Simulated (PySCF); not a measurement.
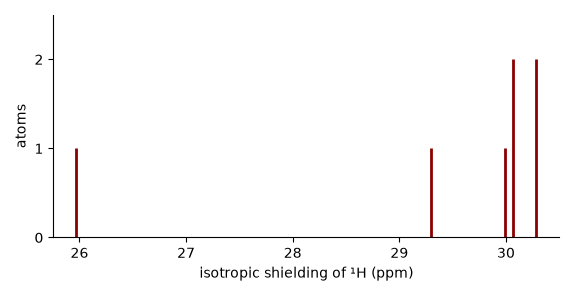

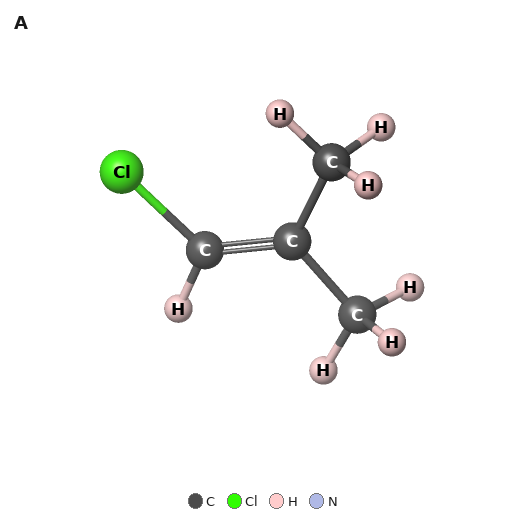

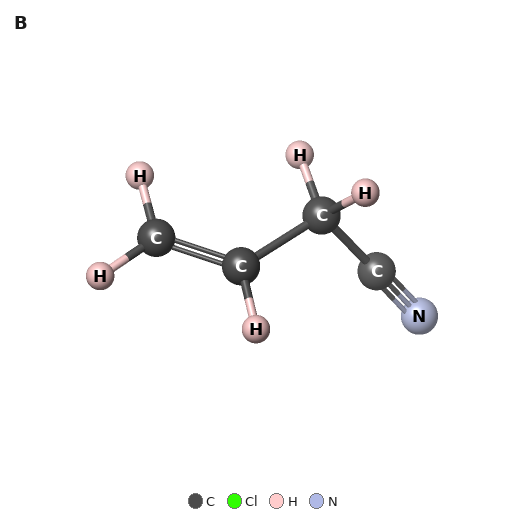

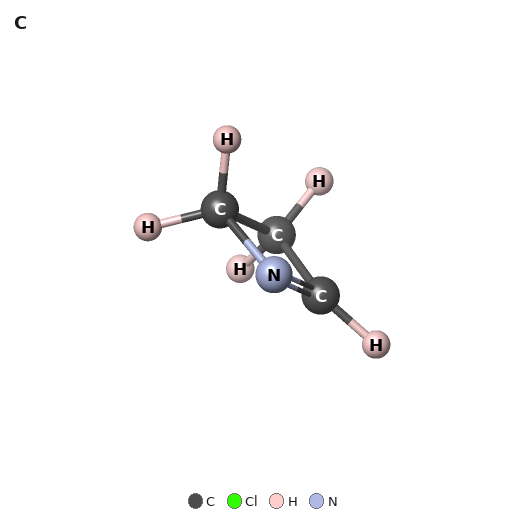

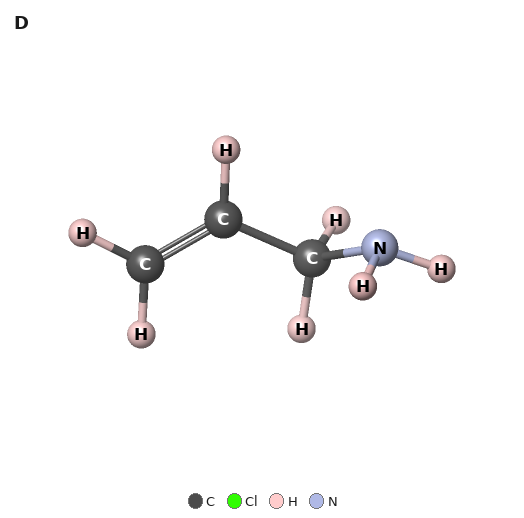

The sticks are computed shieldings of one of the molecules, for one fixed geometry (PBE0-D3(BJ)/def2-TZVP) with near-equal lines merged to their mean. Low shielding means a high chemical shift. Method: GIAO WP04/pcSseg-2 NMR shielding, non-relativistic, IEF-PCM chloroform (PySCF 2.14.0).

Question: Match the spectrum to a structure.

Answer: A, `CC(C)=CCl`. Its 7 H atoms give lines at 25.97, 29.30, 29.99, 30.06 (2 atoms), 30.29 (2 atoms) ppm.

Cost: 4 timed runs behind this (WP04/pcSseg-2 NMR shielding; inputs of 9 to 12 atoms) took 24 to 57 s of wall time each, on one thread of Arm Neoverse N1. The hosts were shared with other jobs, which can slow a run.
